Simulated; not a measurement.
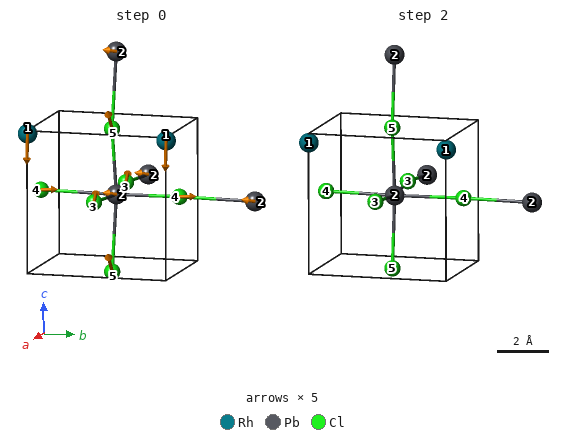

The structure of crystalline RhPbCl3 (built on the cubic perovskite type) (coarse preliminary run) before (left) and after (right) a relaxation, at one scale. The orange arrows give the displacements (the part carried along by the change of the cell is left out), magnified 5 times.

Style: ball-and-stick. Shown: the cell of the calculation, slightly off an axis.

The calculation used an electronic-structure code, DFT PBE, scalar-relativistic, plane waves, PAW.

Input
```yaml
crystal:
  lattice:
    - [5.6202010777, 0.0160687227, 0.0117952545]
    - [0.0160687227, 5.6341111859, -0.0460055383]
    - [0.0117952545, -0.0460055383, 5.7169018524]
  atoms:
    - { symbol: Rh, position: [0.9863135701, 0.00100046, -0.0223433677], spin: 2.0 }
    - { symbol: Pb, position: [0.4839771013, 0.525653926, 0.5084197361] }
    - { symbol: Cl, position: [0.0354337411, 0.4916135388, 0.5289852158] }
    - { symbol: Cl, position: [0.4696406263, -0.0224755017, 0.5123428129] }
    - { symbol: Cl, position: [0.5246349612, 0.5042075769, -0.027404397] }
basis:
  ecutwfc: 420
kpoints:
  mp_grid: { grid: [4, 4, 4] }
hamiltonian:
  xc: pbe
scf:
  occupations: { method: gaussian, width: 0.1 }
output:
  forces: true
  stress: true
  eigenvalues: true
  populations: true
magnetization:
  spin_polarized: true
relax:
  adjacent_minimum: "off"
  f_tol: 0.015
  max_steps: 120
  cell: { stress_tol: 0.15 }
```

Launched with:
```bash
dft run input.yaml --threads 1 --pin off --max-ram 2560MiB --backend cpu --events-out ev --progress --plain --runs-dir out
```

What changed between the two?

Answer. The run was cut off at its time limit before the relaxation converged, so the last structure is only a point on the way. After 2 geometry steps the energy has fallen by 90.9 meV per atom. The largest force component goes from 1.1 to 0.53 eV/Å. The pressure goes from 0.96 to 0.02 GPa. The largest move relative to the cell is that of Rh1, 0.27 Å roughly along [−1 0 −3]. By element the largest moves are Rh 0.27 Å, Cl 0.26 Å, Pb 0.12 Å. Cell: a 5.620 → 5.575 Å (−0.8 %), b 5.634 → 5.580 Å (−1.0 %), c 5.717 → 5.623 Å (−1.6 %), α 90.9° → 91.1°, β 89.8° → 90.4°, γ 89.7° → 90.3°. Volume −3.4 %. Near-neighbour distances that change, for instance: Pb2–Cl3 3.107 → 2.816 Å, Pb2–Cl4 3.090 → 2.828 Å, Pb2–Cl3 (another image) 2.532 → 2.773 Å, Pb2–Cl4 (another image) 2.547 → 2.762 Å. Bond angles that change, for instance: Cl3–Pb2–Cl4 92.9° → 88.8°, Cl3–Pb2–Cl5 96.6° → 100.6°, Pb2–Cl5–Pb2 169.6° → 165.8°. The space group stays P1 (No. 1). The run took 13 min on 1 thread of Arm Neoverse V2 (shared host), peak memory 1.1 GiB.
